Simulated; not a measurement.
La2Pt6H: single-point calculation

System: La2Pt6H (slab, 9 atoms in the cell).
Method: DFT, PBE, plane waves, PAW, no spin polarisation.

Figures and captions count atoms from 1; the log counts them from 0 in places.

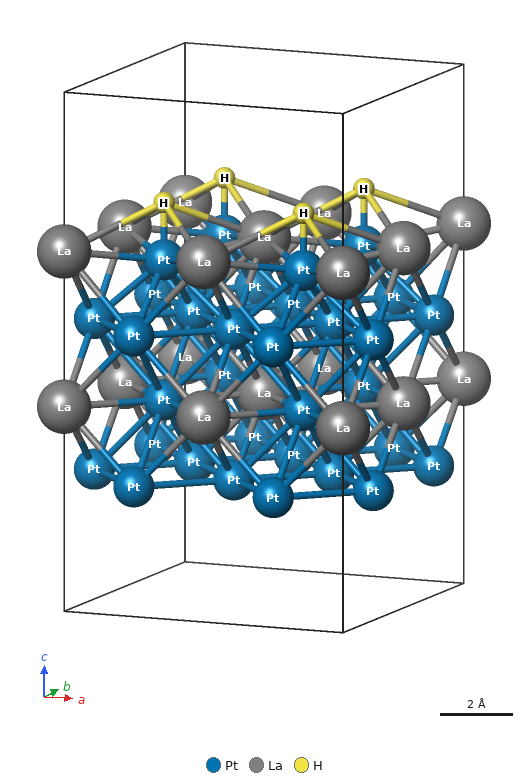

*The structure (ball-and-stick view of the 2 × 2 repeat of the cell, with the vacuum cut short, seen slightly off an axis).*

**The input**
```yaml
crystal:
  lattice:
    - [4.2360015662, 0.0, 0.0]
    - [0.0, 4.2360015662, 0.0]
    - [0.0, 0.0, 25.3540023493]
  atoms:
    - { symbol: Pt, position: [0.5, 0.0, 0.335252789] }
    - { symbol: Pt, position: [0.0, 0.5, 0.335252789] }
    - { symbol: La, position: [0.0, 0.0, 0.4187899266] }
    - { symbol: Pt, position: [0.5, 0.5, 0.4187899266] }
    - { symbol: Pt, position: [0.5, 0.0, 0.5035719766] }
    - { symbol: Pt, position: [0.0, 0.5, 0.5035719766] }
    - { symbol: La, position: [0.0, 0.0, 0.5922923954] }
    - { symbol: Pt, position: [0.5, 0.5, 0.5751424274] }
    - { symbol: H, position: [0.5, 0.5, 0.6390736067] }
basis:
  ecutwfc: 420
kpoints:
  mp_grid: { grid: [7, 7, 1] }
hamiltonian:
  xc: pbe
scf:
  occupations: { method: gaussian, width: 0.1 }
  n_extra_bands: 4
output:
  forces: true
  eigenvalues: true
efield:
  axis: 3
  dipole_correction: true
  ramp_width: 0.04
```

Run on 4 threads of Arm Neoverse V1, 24 GiB of memory available, shared host.

Launch command:
```bash
dft run input.yaml --threads 4 --pin off --max-ram 10240MiB --backend cpu --events-out ev --progress --plain --runs-dir out
```

**What the program printed**
```
scf.n_extra_bands = 4 over 66 filled bands (N_el = 131.0): the run solves 70 bands
Engine: dft, aarch64-unknown-linux-gnu
Pseudopotentials: kind: paw
Pseudopotential: Pt, paw, valence charge 18, recommended cutoff 420 eV (normal), Pt.paw
Pseudopotential: La, paw, valence charge 11, recommended cutoff 420 eV (normal), La.paw
Pseudopotential: H, paw, valence charge 1, recommended cutoff 420 eV (normal), H.paw
Functional definition: PBE
  parameter kappa = 0.804
  parameter beta = 0.06672455060314922
  exchange = pbe_x(kappa = kappa, mu = beta*pi^2/3)
  correlation = pbe_c(beta = beta)
Crystal: 9 atoms, lattice volume = 454.945 Å³
Basis set: ecut = 420 eV, 8789 PW (Γ), exchange–correlation on 60×60×360 points (8 copies of the dense FFT grid, shifted against one another)
Bands: 70, of which v1, the nominal top of the filled ones, is band 66 counted from 1 (65 counted from 0)
Symmetry: 8 space group operations
Space group: P4mm (ITA 99), of the structure as read, at distance tolerance 7.7e-5 Å
k-points: 10 of 49
Non-local potential: Pt, projectors of the file, l = 0: 3, l = 1: 2, l = 2: 2, l = 3: 1
Non-local potential: La, projectors of the file, l = 0: 3, l = 1: 2, l = 2: 2, l = 3: 3
Non-local potential: H, projectors of the file, l = 0: 2, l = 1: 1
PAW form: soft (Blöchl's): semilocal exchange-correlation on the pseudo side does not see the compensation charge
PAW one-centre angular grid: Pt, 590 points (default); XC on 64 Gauss nodes
PAW one-centre angular grid: La, 590 points (default); XC on 64 Gauss nodes
PAW one-centre angular grid: H, 110 points (default); XC on 64 Gauss nodes
Initial density: superposition of atomic densities (neutral atoms: chi_scale 0, normalization atom), corrected by the library's trained network
Initial wavefunctions: pseudopotential atomic-orbital guess
Functional: x = pbe(κ = 0.804, μ = 0.2195149727645171), c = pbe(β = 0.06672455060314922)
SCF iter   1: F=—  HF=-87658.402219 eV  |F-HF|=—  |Δ(HF+E_count)|=         —  Δρ=3.91e-3  dr2=2.08e-1  ethr=1.77e-3  p=0.216 e·Å  D=8.61e-2 V/Å  ΔV_dip=-2.18 eV  dr2_dipole=9.53e-2  V_vac-E_F(+/−)=3.25/5.44 eV  ⟨swp⟩=7.4  Hψ=2967  notcnv=0
efield: sawtooth ramp at fractional position 0.9672 (placed from the atoms, in the widest stretch of the axis that holds none; the zero of the levels goes with the place), width 0.0400; the density the first Hamiltonian is built on has a dipole p = 0.216 e·Å; the dipole correction subtracts the counter field D = 8.61e-2 V/Å, which shifts the + side's vacuum level by -2.18 eV against the − side's; the planar-averaged density in the ramp window peaks in size at 1.1e-5 e/Å³
preconditioner: auto → LDOS  [metal: Δε(μ)=0.026 eV  Ē_g=5.937 eV  σ=0.100 eV  W_gap=0.15  n_scr=88 (ndim 8)  ℏωp=15.5 eV  f_vac=0.598  D(μ)=7.04/eV (n_scr^D=40)  β→1.0]
SCF iter   2: F=—  HF=-87658.402585 eV  |F-HF|=—  |Δ(HF+E_count)|=   3.66e-4  Δρ=2.19e-3  dr2=2.96e-2  ethr=1.59e-4  p=0.273 e·Å  D=1.08e-1 V/Å  ΔV_dip=-2.75 eV  dr2_dipole=1.34e-3  V_vac-E_F(+/−)=2.72/5.47 eV  ⟨swp⟩=2.7  Hψ=1426  notcnv=0  defer=1
SCF iter   3: F=—  HF=-87658.399652 eV  |F-HF|=—  |Δ(HF+E_count)|=   2.93e-3  Δρ=1.05e-3  dr2=2.26e-2  ethr=2.26e-5  p=0.261 e·Å  D=1.04e-1 V/Å  ΔV_dip=-2.63 eV  dr2_dipole=6.51e-3  V_vac-E_F(+/−)=2.74/5.37 eV  ⟨swp⟩=2.6  Hψ=1524  notcnv=0  defer=1
SCF iter   4: F=—  HF=-87658.397652 eV  |F-HF|=—  |Δ(HF+E_count)|=   2.00e-3  Δρ=4.97e-4  dr2=3.52e-3  ethr=1.73e-5  p=0.268 e·Å  D=1.06e-1 V/Å  ΔV_dip=-2.70 eV  dr2_dipole=1.33e-3  V_vac-E_F(+/−)=2.71/5.40 eV  ⟨swp⟩=2.0  Hψ=1038  notcnv=0  defer=1
SCF iter   5: F=—  HF=-87658.397389 eV  |F-HF|=—  |Δ(HF+E_count)|=   2.63e-4  Δρ=1.46e-4  dr2=3.41e-4  ethr=2.69e-6  p=0.271 e·Å  D=1.08e-1 V/Å  ΔV_dip=-2.73 eV  dr2_dipole=6.48e-5  V_vac-E_F(+/−)=2.68/5.41 eV  ⟨swp⟩=2.2  Hψ=1124  notcnv=0  defer=1
SCF iter   6: F=—  HF=-87658.397394 eV  |F-HF|=—  |Δ(HF+E_count)|=   4.64e-6  Δρ=5.10e-5  dr2=2.63e-5  ethr=2.61e-7  p=0.272 e·Å  D=1.08e-1 V/Å  ΔV_dip=-2.74 eV  dr2_dipole=5.40e-8  V_vac-E_F(+/−)=2.67/5.42 eV  ⟨swp⟩=2.2  Hψ=1048  notcnv=0  defer=1
SCF iter   7: F=—  HF=-87658.397190 eV  |F-HF|=—  |Δ(HF+E_count)|=   2.03e-4  Δρ=1.95e-5  dr2=5.18e-6  ethr=2.01e-8  p=0.272 e·Å  D=1.08e-1 V/Å  ΔV_dip=-2.74 eV  dr2_dipole=1.69e-8  V_vac-E_F(+/−)=2.68/5.42 eV  ⟨swp⟩=2.1  Hψ=1160  notcnv=0  defer=1
SCF iter   8: F=—  HF=-87658.397192 eV  |F-HF|=—  |Δ(HF+E_count)|=   1.46e-6  Δρ=7.57e-6  dr2=7.18e-7  ethr=3.95e-9  p=0.272 e·Å  D=1.08e-1 V/Å  ΔV_dip=-2.74 eV  dr2_dipole=2.79e-8  V_vac-E_F(+/−)=2.68/5.42 eV  ⟨swp⟩=2.3  Hψ=1116  notcnv=0  defer=1
SCF iter   9: F=-87658.397192 eV  HF=-87658.397192 eV  |F-HF|=3.41e-8  |Δ(HF+E_count)|=   5.94e-7  Δρ=3.06e-6  dr2=7.82e-8  ethr=7.63e-11  p=0.272 e·Å  D=1.08e-1 V/Å  ΔV_dip=-2.74 eV  dr2_dipole=1.27e-9  V_vac-E_F(+/−)=2.68/5.42 eV  ⟨swp⟩=7.7  Hψ=4107  notcnv=0
SCF 1 converged in 9 iterations: F = -87658.397192 eV  dr2 = 7.82e-8
  greatest PAW one-centre occupation: 1.000 electrons in one spin orbital (limit 2), on the Pt atom at site 7 (counted from 0), in its partial waves of l = 0
SCF converged after 9 iterations
Free energy (F): -87658.397192 eV
Harris-Foulkes:  -87658.397192 eV  (|F-HF|=3.41e-8)
Internal energy: -87658.356770 eV  (E = F + TS)
E sigma→0 (E₀):  -87658.376981 eV
Entropy (-TS):   -0.040422 eV (-4.491 meV/atom)
Fermi energy:    3.672288 eV
Dipole field:    D = 0.107999 V/Å  (p = 0.271529 e·Å, saw-weighted, corrected)
Work function:   Φ+ = 2.6777 eV   Φ− = 5.4159 eV
Levels:          The Fermi level and band energies are counted from a zero that moves with the ramp; work functions are not
--- Per-component energies (eV) ---
  E_band       = -3043.126658
  E_kinetic    = 4228.388051
  E_local      = -177179.037110  (includes V_loc(G=0)·N_el)
  E_nonlocal   = 1397.151560
  E_hartree    = 86243.371814
  E_xc         = -1856.437316
  E_vxc        = -2120.522566  (∫ρ·V_xc dr)
  E_paw        = -67561.845254  (= ΣΔE_a)
  E_vpaw       = -1866.760889  (= ΣTr[D̂ρ^β])
  E_aug_tail   = -0.000018  (compensation charges beyond the density's cutoff)
  E_efield     = 0.014662  (sawtooth field / dipole correction)
  E_vefield    = 10.897036  (∫n·V_field dr)
  E_ewald      = 67070.036840
  E_smearing   = -0.040422  (= −TS)
  E_closure    = -0.000000  (closes the sum)
  Σ components = -87658.397192   (vs F -87658.397192, Δ=0.00e0)
--- Forces (eV/Å), atoms counted from 1 ---
  atom   1  Pt     0.00000000     0.00000000     0.50731174
  atom   2  Pt    -0.00000000     0.00000000     0.50731174
  atom   3  La    -0.00000000     0.00000000    -0.95236915
  atom   4  Pt     0.00000000     0.00000000    -0.19203734
  atom   5  Pt     0.00000000     0.00000000     0.04409786
  atom   6  Pt    -0.00000000     0.00000000     0.04409786
  atom   7  La     0.00000000     0.00000000    -0.49591053
  atom   8  Pt    -0.00000000     0.00000000     0.53698500
  atom   9  H      0.00000000     0.00000000     0.00043478
  max |Σ_I F_I| component: 7.80e-5 eV/Å
--- Band table (eV; the first three rows and the last of 10) ---
  k-point 0: bands = ["-94.5841", "-94.1408", "-94.1340", "-93.9056", "-93.3172", "-93.3103", "-48.9753", "-48.7604", "-48.7604", "-48.4146", "-48.4146", "-48.3873", "-48.3698", "-48.3193", "-48.3193", "-48.1735", "-48.1370", "-48.1370", "-47.6517", "-47.6517", "-47.5508", "-47.5508", "-47.4580", "-47.4411", "-28.7573", "-27.3231", "-12.7147", "-12.3999", "-12.3999", "-11.4331", "-11.2195", "-11.2195", "-3.5638", "-2.0152", "-1.3435", "-1.2303", "-1.0798", "-1.0672", "-0.8831", "-0.8831", "-0.8012", "-0.4175", "-0.2909", "-0.0296", "0.2782", "0.2782", "0.4040", "0.6177", "1.2368", "1.4055", "1.4055", "1.8745", "1.8745", "2.2758", "2.3800", "2.5071", "2.6105", "2.6105", "2.8002", "3.3367", "3.3826", "3.3826", "3.6079", "3.6916", "3.7468", "4.4795", "4.8472", "5.7250", "5.7250", "5.7504"]
  k-point 1: bands = ["-94.5841", "-94.1404", "-94.1343", "-93.9056", "-93.3169", "-93.3107", "-48.9759", "-48.7604", "-48.7602", "-48.4117", "-48.4105", "-48.3858", "-48.3697", "-48.3241", "-48.3236", "-48.1734", "-48.1370", "-48.1369", "-47.6476", "-47.6474", "-47.5553", "-47.5552", "-47.4571", "-47.4419", "-28.7531", "-27.3180", "-12.7071", "-12.4742", "-12.4079", "-11.4248", "-11.3137", "-11.2324", "-3.3636", "-1.8728", "-1.1930", "-1.0778", "-0.9905", "-0.9311", "-0.8353", "-0.8294", "-0.5972", "-0.2178", "-0.0960", "0.0941", "0.2484", "0.2771", "0.5581", "0.6995", "1.3432", "1.3837", "1.4489", "1.7042", "1.8773", "2.0326", "2.2647", "2.5342", "2.5488", "2.5769", "2.7531", "3.0939", "3.2009", "3.2450", "3.4782", "3.4836", "3.9056", "4.0818", "4.9617", "5.0878", "5.7146", "5.7786"]
  k-point 2: bands = ["-94.5841", "-94.1395", "-94.1353", "-93.9056", "-93.3159", "-93.3116", "-48.9773", "-48.7607", "-48.7598", "-48.4033", "-48.3992", "-48.3822", "-48.3697", "-48.3366", "-48.3354", "-48.1733", "-48.1372", "-48.1368", "-47.6365", "-47.6360", "-47.5672", "-47.5668", "-47.4546", "-47.4441", "-28.7437", "-27.3063", "-12.6941", "-12.6305", "-12.4256", "-11.5142", "-11.4063", "-11.2610", "-2.8868", "-1.5679", "-0.8693", "-0.7896", "-0.6975", "-0.6175", "-0.5535", "-0.4674", "-0.1830", "0.1822", "0.2400", "0.3097", "0.4491", "0.5072", "0.7636", "0.8530", "1.2726", "1.4307", "1.5375", "1.6452", "1.8374", "1.8550", "1.9579", "2.3267", "2.3275", "2.4003", "2.5573", "2.5593", "2.6037", "3.0363", "3.0450", "3.1124", "3.5483", "3.7396", "4.0894", "4.7302", "5.3378", "5.8081"]
  k-point 9: bands = ["-94.5840", "-94.1376", "-94.1372", "-93.9056", "-93.3139", "-93.3136", "-48.9828", "-48.7604", "-48.7602", "-48.4358", "-48.4080", "-48.3722", "-48.3715", "-48.3379", "-48.2991", "-48.1743", "-48.1370", "-48.1370", "-47.6745", "-47.6346", "-47.5672", "-47.5315", "-47.4494", "-47.4486", "-28.7264", "-27.2868", "-12.6559", "-12.6404", "-12.6371", "-11.5241", "-11.5032", "-11.3377", "-2.4207", "-1.6729", "-1.5876", "-1.3459", "-0.3606", "-0.2844", "-0.1953", "-0.1545", "0.3535", "0.4635", "0.5354", "0.6347", "0.9867", "1.1048", "1.1116", "1.2033", "1.2555", "1.4170", "1.4609", "1.5778", "1.7587", "1.7841", "1.8682", "2.1374", "2.2149", "2.3232", "2.4531", "2.7615", "2.8998", "2.9932", "3.3674", "3.5205", "3.5970", "3.6804", "5.1295", "5.1727", "5.4157", "5.6909"]
```

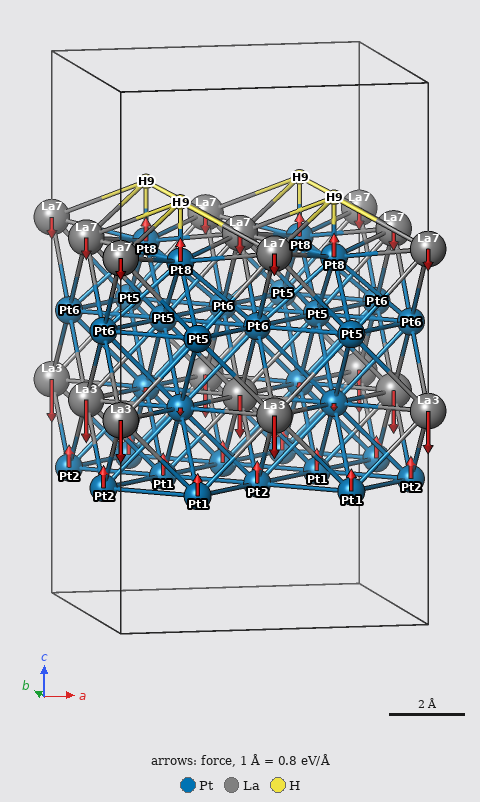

*Forces on the atoms as red arrows (ball-and-stick view of the 2 × 2 repeat of the cell, with the vacuum cut short, seen slightly off an axis; atoms are numbered from 1 in the order of the input); the smallest are left out.*

The largest act on La3 (0.95 eV/Å); Pt8 (0.54 eV/Å); Pt1, Pt2 (0.51 eV/Å); La7 (0.50 eV/Å). The geometry is not a stationary point of this energy.

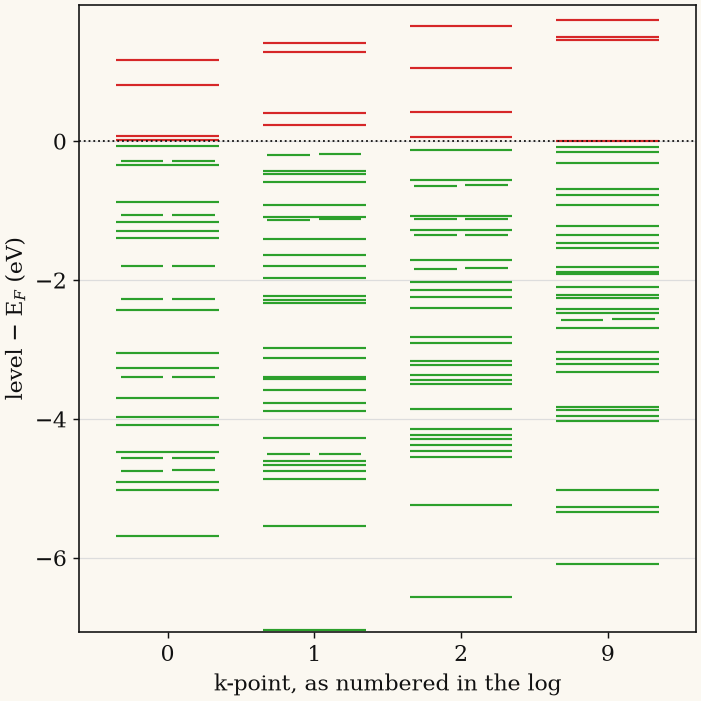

*Kohn–Sham levels near the Fermi level (dotted) at the few k-points that the log prints; levels within 0.02 eV of each other stand side by side.*

The system is metallic on the full mesh.

**Summary**

```json
{"quantity": "outcome", "value": "converged"}
{"quantity": "electrons treated", "value": "131"}
{"quantity": "free energy", "value": "−87658.3972 eV"}
{"quantity": "Fermi energy", "value": "3.672 eV"}
{"quantity": "gap on the k-point mesh", "value": "none (metallic)"}
{"quantity": "largest force (length of the vector)", "value": "0.952 eV/Å"}
{"quantity": "wall time", "value": "12 s (CPU time 45 s)"}
{"quantity": "peak memory", "value": "1.1 GiB"}
```

**Notes**

Settings chosen away from the usual ones: scf.n_extra_bands set to 4. Spin–orbit coupling is left out, which matters for Pt.
